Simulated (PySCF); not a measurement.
# C2H6SeSi: core binding energies at several levels of theory

How much do the core binding energies of C2H6SeSi (`C=C[SiH2][SeH]`) depend on the level of theory, and what does each level cost?

The runs use PySCF 2.14.0, with density-fitted response routines of our own; the level of theory stands in each step. All values are computed, except where a source is named. Atoms are numbered from 0 throughout.

## Step 1: The molecule as given

10 atoms, charge 0, multiplicity 1; geometry from: GFN2-xTB. The atoms were then displaced at random by about 0.01 Å, so the start is not that level's minimum.

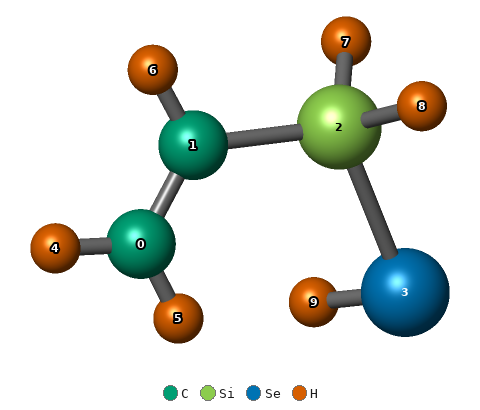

The starting geometry (carbon teal, silicon green, selenium blue, hydrogen orange), atoms numbered; sticks join atoms by distance.

## Step 2: Geometry optimisation at PBE0-D3(BJ)/def2-SVP

The job: settings as JSON, then the geometry in Å.

```
{"job": {"xc": "PBE0", "basis": "def2-SVP", "d3": "d3bj", "grid": 1, "shake": 0.01, "kind": "geom"}, "charge": 0, "multiplicity": 1}
C     -1.172690    -1.127490     0.083390
C     -1.023110     0.205370     0.060530
Si     0.626700     1.076910     0.198730
Se     2.386760    -0.446570     0.052680
H     -2.169190    -1.568840    -0.004000
H     -0.362800    -1.777260     0.168700
H     -1.873790     0.851400    -0.027080
H      0.831940     2.051140    -0.883550
H      0.850330     1.692500     1.537720
H      1.956280    -0.978080    -1.208180
```

On the command line:

```console
$ OMP_NUM_THREADS=1 python probes_run.py task.json out
```

One launch serves the whole session: the jobs run in the order shown.

The program printed:

```text
step   0  E = -2769.92190690  max force = 0.035698
step   1  E = -2769.92477749  max force = 0.011375
step   2  E = -2769.92609942  max force = 0.006724
step   3  E = -2769.92672631  max force = 0.005489
step   4  E = -2769.92682113  max force = 0.001446
step   5  E = -2769.92685123  max force = 0.001523
step   6  E = -2769.92686294  max force = 0.000310
optimisation converged
```

It took 34 s on 1 thread of Arm Neoverse V2, shared host; peak memory 0.45 GiB.

Step by step:

| step | energy from step 0 (eV) | largest force component (eV/Å) |
| --- | --- | --- |
| 0 | 0.0000 | 1.8357 |
| 1 | -0.0781 | 0.5849 |
| 2 | -0.1141 | 0.3458 |
| 3 | -0.1311 | 0.2823 |
| 4 | -0.1337 | 0.0744 |
| 5 | -0.1345 | 0.0783 |
| 6 | -0.1349 | 0.0159 |

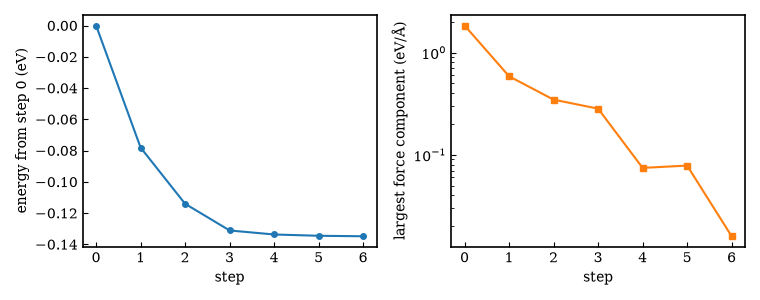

Energy and force, step by step.

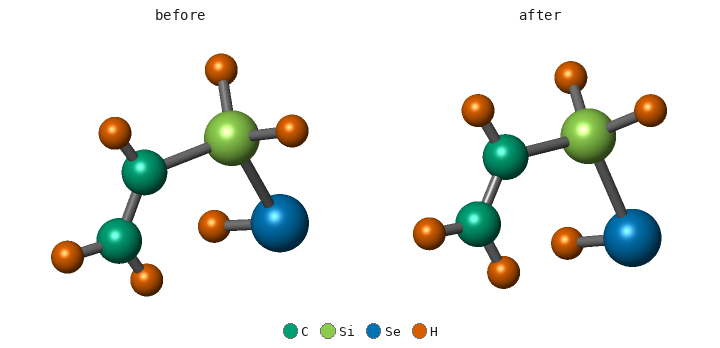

Before and after, at one scale.

Close pairs (by a distance rule), those that changed most:

| bond | before (Å) | after (Å) | change (Å) |
| --- | --- | --- | --- |
| C0–H5 | 1.042 | 1.097 | +0.055 |
| Si2–Se3 | 2.332 | 2.289 | -0.044 |
| Se3–H9 | 1.434 | 1.472 | +0.038 |
| C1–H6 | 1.072 | 1.099 | +0.028 |
| Si2–H7 | 1.471 | 1.494 | +0.024 |
| C0–C1 | 1.341 | 1.337 | -0.005 |
| Si2–H8 | 1.491 | 1.494 | +0.003 |
| C1–Si2 | 1.871 | 1.869 | -0.002 |

The next job starts from the end point, and lists it.

```csv
at the end point,value
point group (found at 0.08 Å tolerance),C1
"rotational constants (GHz, main isotopes)","6.615, 1.814, 1.464"
dipole moment (D),1.50
```

## Step 3: Core holes by ΔSCF: SCAN, X2C

The job: settings as JSON, then the geometry in Å.

```
{"job": {"kind": "xps"}, "charge": 0, "multiplicity": 1}
C     -1.360699    -0.887485     0.282813
C     -0.970902     0.367418     0.037527
Si     0.810358     0.930740    -0.006949
Se     2.271558    -0.813874     0.235184
H     -2.418518    -1.171715     0.298870
H     -0.631902    -1.682563     0.482865
H     -1.741738     1.128008    -0.152322
H      1.081146     1.659171    -1.283371
H      1.124831     1.843182     1.133079
H      1.901388    -1.397192    -1.064958
```

With the program's defaults for keys left out, this is: delta-SCF UKS SCAN, pcX-2 on the ionised atom, pcseg-1 elsewhere, spin-free X2C.

The program printed:

```text
ground state, core basis on atom 0 (C), 134 functions
  cycle   1  E = -2793.23101240  |g| = 4.12e-01
  cycle   2  E = -2793.19976470  |g| = 5.20e-01
  cycle   3  E = -2793.28026926  |g| = 3.20e-02
  cycle   4  E = -2793.28060960  |g| = 1.58e-02
  cycle   5  E = -2793.28069261  |g| = 4.59e-03
  cycle   6  E = -2793.28069629  |g| = 2.08e-03
  cycle   7  E = -2793.28069567  |g| = 9.62e-04
  cycle   8  E = -2793.28069943  |g| = 2.75e-04
  E(ground) = -2793.32307345 Eh
hole in C 1s of atom 0
  cycle   1  E = -2782.01939035  |g| = 1.50e+00
  cycle   2  E = -2780.16117196  |g| = 2.08e+00
  cycle   3  E = -2782.23264762  |g| = 7.25e-01
  cycle   4  E = -2782.50037319  |g| = 4.49e-01
  cycle   5  E = -2782.58580479  |g| = 1.85e-01
  cycle   6  E = -2782.60184460  |g| = 3.79e-02
  cycle   7  E = -2782.60263644  |g| = 1.29e-02
  cycle   8  E = -2782.60277686  |g| = 5.64e-03
  cycle   9  E = -2782.60281074  |g| = 3.07e-03
  cycle  10  E = -2782.60282834  |g| = 1.62e-03
  cycle  11  E = -2782.60283172  |g| = 1.01e-03
  cycle  12  E = -2782.60283364  |g| = 4.07e-04
  E(ion) = -2782.64447107 Eh   <S^2> = 0.7981   hole on atom = 1.000   binding energy = 290.580 eV
ground state, core basis on atom 1 (C), 134 functions
  cycle   1  E = -2793.28160183  |g| = 6.26e-02
  cycle   2  E = -2793.28068796  |g| = 6.53e-02
  cycle   3  E = -2793.28140462  |g| = 3.95e-02
  cycle   4  E = -2793.28184186  |g| = 4.82e-03
  cycle   5  E = -2793.28184998  |g| = 7.86e-04
  cycle   6  E = -2793.28185046  |g| = 2.29e-04
  E(ground) = -2793.32408532 Eh
hole in C 1s of atom 1
  cycle   1  E = -2782.02958208  |g| = 1.51e+00
  cycle   2  E = -2779.75588657  |g| = 2.20e+00
  cycle   3  E = -2782.27675363  |g| = 6.90e-01
  cycle   4  E = -2782.55897754  |g| = 3.38e-01
  cycle   5  E = -2782.59731384  |g| = 1.86e-01
  cycle   6  E = -2782.61356515  |g| = 4.35e-02
  cycle   7  E = -2782.61468345  |g| = 1.49e-02
  cycle   8  E = -2782.61487974  |g| = 6.04e-03
  cycle   9  E = -2782.61493687  |g| = 3.43e-03
  cycle  10  E = -2782.61496664  |g| = 2.23e-03
  cycle  11  E = -2782.61497857  |g| = 1.37e-03
  cycle  12  E = -2782.61498588  |g| = 6.45e-04
  cycle  13  E = -2782.61498608  |g| = 2.06e-04
  E(ion) = -2782.65660998 Eh   <S^2> = 0.8063   hole on atom = 1.000   binding energy = 290.277 eV
ground state, core basis on atom 2 (Si), 145 functions
  cycle   1  E = -2793.37397834  |g| = 2.87e-01
  cycle   2  E = -2793.37366740  |g| = 5.22e-02
  cycle   3  E = -2793.37195502  |g| = 8.85e-02
  cycle   4  E = -2793.37415892  |g| = 1.54e-02
  cycle   5  E = -2793.37421466  |g| = 2.01e-03
  cycle   6  E = -2793.37421676  |g| = 2.56e-04
  E(ground) = -2793.37576060 Eh
hole in Si 1s of atom 2
  cycle   1  E = -2724.42790971  |g| = 4.35e+00
  cycle   2  E = -2723.99144652  |g| = 2.35e+00
  cycle   3  E = -2724.44942624  |g| = 1.18e+00
  cycle   4  E = -2725.30666747  |g| = 5.48e-01
  cycle   5  E = -2725.45388660  |g| = 2.72e-01
  cycle   6  E = -2725.49425021  |g| = 6.60e-02
  cycle   7  E = -2725.49663189  |g| = 1.54e-02
  cycle   8  E = -2725.49677742  |g| = 7.37e-03
  cycle   9  E = -2725.49680808  |g| = 2.72e-03
  cycle  10  E = -2725.49681309  |g| = 7.45e-04
  cycle  11  E = -2725.49681311  |g| = 4.19e-04
  E(ion) = -2725.50664779 Eh   <S^2> = 0.7529   hole on atom = 1.000   binding energy = 1846.813 eV
hole in Si 2p of atom 2
  cycle   1  E = -2789.08674151  |g| = 1.24e+00
  cycle   2  E = -2788.54427803  |g| = 1.38e+00
  cycle   3  E = -2789.22195363  |g| = 5.29e-01
  cycle   4  E = -2789.39576226  |g| = 2.12e-01
  cycle   5  E = -2789.41415604  |g| = 1.09e-01
  cycle   6  E = -2789.42137912  |g| = 1.64e-02
  cycle   7  E = -2789.42152579  |g| = 5.15e-03
  cycle   8  E = -2789.42153853  |g| = 2.58e-03
  cycle   9  E = -2789.42154404  |g| = 7.63e-04
  cycle  10  E = -2789.42154384  |g| = 3.27e-04
  E(ion) = -2789.43440956 Eh   <S^2> = 0.7535   hole on atom = 1.002   binding energy = 107.250 eV
  2p3/2 = 106.998 eV   2p1/2 = 107.623 eV
```

It took 22 s on 1 thread of Arm Neoverse V2, shared host; peak memory 0.5 GiB.

Binding energies by hole, beside the orbital energy of the ground state; the difference holds orbital relaxation and, for a density functional, its self-interaction error:

```
       hole  stands for                   environment  ΔSCF (eV; 2p as the shell's mean)  −ε (eV)   ⟨S²⟩
  C1s on C0          C0          terminal =CH2 carbon                             290.58    274.1  0.798
  C1s on C1          C1                     alkene CH                             290.28    273.8  0.806
Si1s on Si2         Si2  silicon bonded to C, Se, 2 H                            1846.81   1793.9  0.753
Si2p on Si2         Si2  silicon bonded to C, Se, 2 H                             107.21     96.7  0.753
```

With the spin-orbit splitting: Si2 2p3/2 107.00, 2p1/2 107.62 eV. The table gives each 2p level as the mean over the whole 2p shell (two parts 2p3/2, one part 2p1/2), which differs a little from the single hole in the log.

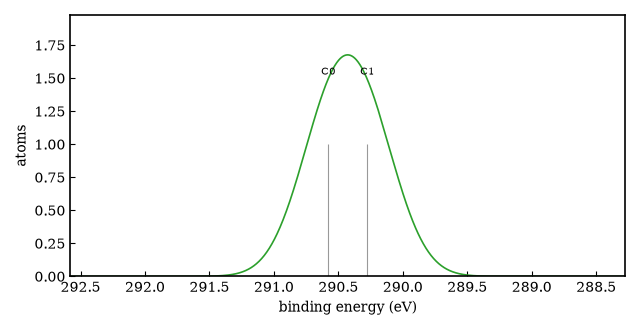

The C1s photoelectron lines, weighted by the number of atoms. Lines are broadened to a width of 0.60 eV (Gaussian).

## Step 4: Core-electron binding energies: B3LYP, X2C

Settings changed since step 3:

```diff
@@ -1,2 +1,2 @@
-{"job": {"kind": "xps"}, "charge": 0, "multiplicity": 1}
+{"job": {"kind": "xps", "xc": "B3LYP"}, "charge": 0, "multiplicity": 1}
 C     -1.360699    -0.887485     0.282813
```

Method: delta-SCF UKS B3LYP, pcX-2 on the ionised atom, pcseg-1 elsewhere, spin-free X2C.

The program printed:

```text
ground state, core basis on atom 0 (C), 134 functions
  cycle   1  E = -2793.23879427  |g| = 3.54e-01
  cycle   2  E = -2793.22827442  |g| = 4.02e-01
  cycle   3  E = -2793.27594783  |g| = 2.73e-02
  cycle   4  E = -2793.27605303  |g| = 2.35e-02
  cycle   5  E = -2793.27619821  |g| = 6.43e-03
  cycle   6  E = -2793.27621092  |g| = 1.40e-03
  cycle   7  E = -2793.27621033  |g| = 3.14e-04
  E(ground) = -2793.27893813 Eh
hole in C 1s of atom 0
  cycle   1  E = -2782.01929145  |g| = 1.51e+00
  cycle   2  E = -2780.27541276  |g| = 2.05e+00
  cycle   3  E = -2782.28771517  |g| = 6.63e-01
  cycle   4  E = -2782.52821445  |g| = 3.64e-01
  cycle   5  E = -2782.58358778  |g| = 1.39e-01
  cycle   6  E = -2782.59256527  |g| = 2.51e-02
  cycle   7  E = -2782.59291035  |g| = 7.71e-03
  cycle   8  E = -2782.59297089  |g| = 2.77e-03
  cycle   9  E = -2782.59298375  |g| = 1.55e-03
  cycle  10  E = -2782.59299102  |g| = 7.59e-04
  cycle  11  E = -2782.59299285  |g| = 3.55e-04
  E(ion) = -2782.59571366 Eh   <S^2> = 0.7737   hole on atom = 1.000   binding energy = 290.705 eV
ground state, core basis on atom 1 (C), 134 functions
  cycle   1  E = -2793.27680937  |g| = 4.30e-02
  cycle   2  E = -2793.27665083  |g| = 2.97e-02
  cycle   3  E = -2793.27670602  |g| = 2.55e-02
  cycle   4  E = -2793.27688064  |g| = 2.54e-03
  cycle   5  E = -2793.27688056  |g| = 1.66e-04
  E(ground) = -2793.27942570 Eh
hole in C 1s of atom 1
  cycle   1  E = -2782.02996741  |g| = 1.52e+00
  cycle   2  E = -2779.92388118  |g| = 2.16e+00
  cycle   3  E = -2782.32916935  |g| = 6.30e-01
  cycle   4  E = -2782.57031368  |g| = 2.80e-01
  cycle   5  E = -2782.59798608  |g| = 1.34e-01
  cycle   6  E = -2782.60645292  |g| = 2.63e-02
  cycle   7  E = -2782.60684798  |g| = 8.20e-03
  cycle   8  E = -2782.60691585  |g| = 2.85e-03
  cycle   9  E = -2782.60693411  |g| = 1.62e-03
  cycle  10  E = -2782.60694317  |g| = 7.59e-04
  cycle  11  E = -2782.60694474  |g| = 2.95e-04
  E(ion) = -2782.60956629 Eh   <S^2> = 0.7744   hole on atom = 1.000   binding energy = 290.342 eV
ground state, core basis on atom 2 (Si), 145 functions
  cycle   1  E = -2793.34200580  |g| = 1.65e-01
  cycle   2  E = -2793.34207566  |g| = 3.80e-02
  cycle   3  E = -2793.34211383  |g| = 2.41e-02
  cycle   4  E = -2793.34222594  |g| = 5.48e-03
  cycle   5  E = -2793.34224010  |g| = 1.41e-03
  cycle   6  E = -2793.34223857  |g| = 1.32e-04
  E(ground) = -2793.34531258 Eh
hole in Si 1s of atom 2
  cycle   1  E = -2724.43443309  |g| = 4.39e+00
  cycle   2  E = -2724.35159986  |g| = 2.20e+00
  cycle   3  E = -2724.88786828  |g| = 9.60e-01
  cycle   4  E = -2725.39736207  |g| = 4.49e-01
  cycle   5  E = -2725.50569146  |g| = 1.83e-01
  cycle   6  E = -2725.52257484  |g| = 3.81e-02
  cycle   7  E = -2725.52339138  |g| = 6.78e-03
  cycle   8  E = -2725.52342219  |g| = 1.72e-03
  cycle   9  E = -2725.52342470  |g| = 4.12e-04
  E(ion) = -2725.52653723 Eh   <S^2> = 0.7519   hole on atom = 1.000   binding energy = 1845.443 eV
hole in Si 2p of atom 2
  cycle   1  E = -2789.06330884  |g| = 1.23e+00
  cycle   2  E = -2788.77264990  |g| = 1.23e+00
  cycle   3  E = -2789.30161105  |g| = 3.84e-01
  cycle   4  E = -2789.39064065  |g| = 1.48e-01
  cycle   5  E = -2789.39999116  |g| = 7.09e-02
  cycle   6  E = -2789.40279035  |g| = 7.40e-03
  cycle   7  E = -2789.40282291  |g| = 1.35e-03
  cycle   8  E = -2789.40282465  |g| = 5.85e-04
  cycle   9  E = -2789.40282515  |g| = 1.56e-04
  E(ion) = -2789.40596894 Eh   <S^2> = 0.7533   hole on atom = 1.002   binding energy = 107.195 eV
  2p3/2 = 106.938 eV   2p1/2 = 107.559 eV
```

Run time: 29 s. Hardware: 1 thread of Arm Neoverse V2, shared host; peak memory 0.54 GiB.

The holes in one table. −ε is the ground-state orbital energy:

| hole | stands for | environment | ΔSCF (eV; 2p as the shell's mean) | −ε (eV) | ⟨S²⟩ |
| --- | --- | --- | --- | --- | --- |
| C1s on C0 | C0 | terminal =CH2 carbon | 290.71 | 277.4 | 0.774 |
| C1s on C1 | C1 | alkene CH | 290.34 | 277.1 | 0.774 |
| Si1s on Si2 | Si2 | silicon bonded to C, Se, 2 H | 1845.44 | 1803.4 | 0.752 |
| Si2p on Si2 | Si2 | silicon bonded to C, Se, 2 H | 107.15 | 99.3 | 0.753 |

With the spin-orbit splitting: Si2 2p3/2 106.94, 2p1/2 107.56 eV. The table gives each 2p level as the mean over the whole 2p shell (two parts 2p3/2, one part 2p1/2), which differs a little from the single hole in the log.

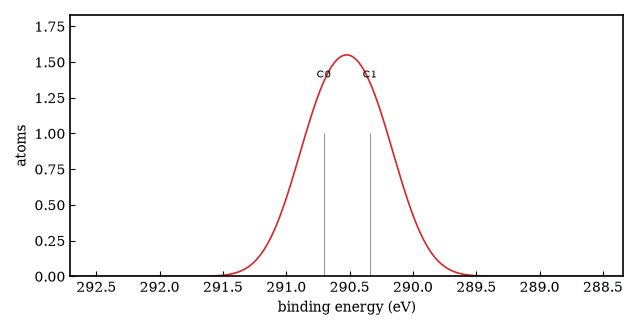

The C1s photoelectron lines, weighted by the number of atoms. Lines are broadened to a width of 0.60 eV (Gaussian).

## Step 5: Core-electron binding energies: PBE0, X2C

Settings changed since step 4:

```diff
@@ -1,2 +1,2 @@
-{"job": {"kind": "xps", "xc": "B3LYP"}, "charge": 0, "multiplicity": 1}
+{"job": {"kind": "xps", "xc": "PBE0"}, "charge": 0, "multiplicity": 1}
 C     -1.360699    -0.887485     0.282813
```

With the program's defaults for keys left out, this is: delta-SCF UKS PBE0, pcX-2 on the ionised atom, pcseg-1 elsewhere, spin-free X2C.

The program printed:

```text
ground state, core basis on atom 0 (C), 134 functions
  cycle   1  E = -2792.66954225  |g| = 3.14e-01
  cycle   2  E = -2792.66827743  |g| = 3.24e-01
  cycle   3  E = -2792.69938029  |g| = 2.34e-02
  cycle   4  E = -2792.69944866  |g| = 2.05e-02
  cycle   5  E = -2792.69956354  |g| = 4.81e-03
  cycle   6  E = -2792.69956877  |g| = 1.05e-03
  cycle   7  E = -2792.69956866  |g| = 2.32e-04
  E(ground) = -2792.70153556 Eh
hole in C 1s of atom 0
  cycle   1  E = -2781.46242874  |g| = 1.51e+00
  cycle   2  E = -2779.87061751  |g| = 1.95e+00
  cycle   3  E = -2781.74564036  |g| = 6.46e-01
  cycle   4  E = -2781.98513264  |g| = 3.20e-01
  cycle   5  E = -2782.02797357  |g| = 1.29e-01
  cycle   6  E = -2782.03591135  |g| = 2.19e-02
  cycle   7  E = -2782.03619259  |g| = 7.66e-03
  cycle   8  E = -2782.03626681  |g| = 3.18e-03
  cycle   9  E = -2782.03629043  |g| = 2.04e-03
  cycle  10  E = -2782.03630693  |g| = 1.05e-03
  cycle  11  E = -2782.03630984  |g| = 3.60e-04
  E(ion) = -2782.03825476 Eh   <S^2> = 0.7856   hole on atom = 1.000   binding energy = 290.163 eV
ground state, core basis on atom 1 (C), 134 functions
  cycle   1  E = -2792.70062924  |g| = 5.92e-02
  cycle   2  E = -2792.70046994  |g| = 3.03e-02
  cycle   3  E = -2792.70042469  |g| = 3.30e-02
  cycle   4  E = -2792.70071395  |g| = 8.86e-04
  cycle   5  E = -2792.70071332  |g| = 1.57e-04
  E(ground) = -2792.70253400 Eh
hole in C 1s of atom 1
  cycle   1  E = -2781.47147258  |g| = 1.52e+00
  cycle   2  E = -2779.52918061  |g| = 2.06e+00
  cycle   3  E = -2781.77976735  |g| = 6.21e-01
  cycle   4  E = -2782.02039903  |g| = 2.45e-01
  cycle   5  E = -2782.04145610  |g| = 1.22e-01
  cycle   6  E = -2782.04858964  |g| = 2.19e-02
  cycle   7  E = -2782.04887950  |g| = 7.97e-03
  cycle   8  E = -2782.04896150  |g| = 3.49e-03
  cycle   9  E = -2782.04899632  |g| = 2.15e-03
  cycle  10  E = -2782.04901916  |g| = 9.72e-04
  cycle  11  E = -2782.04902101  |g| = 3.01e-04
  E(ion) = -2782.05087736 Eh   <S^2> = 0.7868   hole on atom = 1.000   binding energy = 289.846 eV
ground state, core basis on atom 2 (Si), 145 functions
  cycle   1  E = -2792.76506875  |g| = 2.09e-01
  cycle   2  E = -2792.76510006  |g| = 3.08e-02
  cycle   3  E = -2792.76507515  |g| = 2.75e-02
  cycle   4  E = -2792.76523657  |g| = 6.94e-03
  cycle   5  E = -2792.76524627  |g| = 1.41e-03
  cycle   6  E = -2792.76524617  |g| = 7.81e-05
  E(ground) = -2792.76752960 Eh
hole in Si 1s of atom 2
  cycle   1  E = -2723.88756850  |g| = 4.39e+00
  cycle   2  E = -2724.00177265  |g| = 2.04e+00
  cycle   3  E = -2724.49141790  |g| = 8.47e-01
  cycle   4  E = -2724.88791318  |g| = 3.76e-01
  cycle   5  E = -2724.96531341  |g| = 1.42e-01
  cycle   6  E = -2724.97547989  |g| = 2.70e-02
  cycle   7  E = -2724.97589027  |g| = 4.38e-03
  cycle   8  E = -2724.97590354  |g| = 1.06e-03
  cycle   9  E = -2724.97590381  |g| = 3.10e-04
  E(ion) = -2724.97822032 Eh   <S^2> = 0.7521   hole on atom = 1.000   binding energy = 1844.641 eV
hole in Si 2p of atom 2
  cycle   1  E = -2788.49847314  |g| = 1.23e+00
  cycle   2  E = -2788.31340444  |g| = 1.12e+00
  cycle   3  E = -2788.75613667  |g| = 3.44e-01
  cycle   4  E = -2788.82835148  |g| = 1.24e-01
  cycle   5  E = -2788.83498651  |g| = 5.71e-02
  cycle   6  E = -2788.83678904  |g| = 5.54e-03
  cycle   7  E = -2788.83680819  |g| = 1.12e-03
  cycle   8  E = -2788.83680997  |g| = 5.45e-04
  cycle   9  E = -2788.83681090  |g| = 1.88e-04
  E(ion) = -2788.83915328 Eh   <S^2> = 0.7542   hole on atom = 1.002   binding energy = 106.897 eV
  2p3/2 = 106.642 eV   2p1/2 = 107.260 eV
```

Wall time 29 s (1 thread of Arm Neoverse V2, shared host); peak memory 0.54 GiB.

Binding energies by hole, beside the orbital energy of the ground state; the difference holds orbital relaxation and, for a density functional, its self-interaction error:

```csv
hole,stands for,environment,ΔSCF (eV; 2p as the shell's mean),−ε (eV),⟨S²⟩
C1s on C0,C0,terminal =CH2 carbon,290.16,278.8,0.786
C1s on C1,C1,alkene CH,289.85,278.6,0.787
Si1s on Si2,Si2,"silicon bonded to C, Se, 2 H",1844.64,1807.2,0.752
Si2p on Si2,Si2,"silicon bonded to C, Se, 2 H",106.85,100.1,0.754
```

With the spin-orbit splitting: Si2 2p3/2 106.64, 2p1/2 107.26 eV. The table gives each 2p level as the mean over the whole 2p shell (two parts 2p3/2, one part 2p1/2), which differs a little from the single hole in the log.

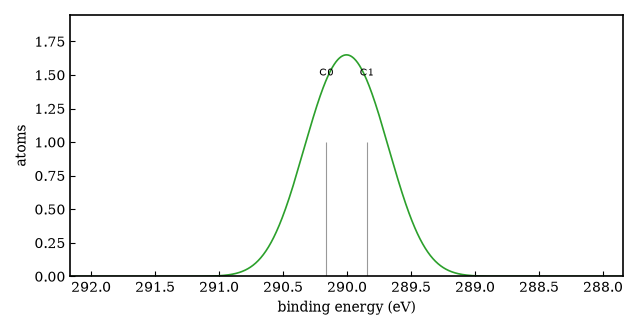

The C1s photoelectron lines, weighted by the number of atoms. Lines are broadened to a width of 0.60 eV (Gaussian).

(Continued in part 2 of 3.)
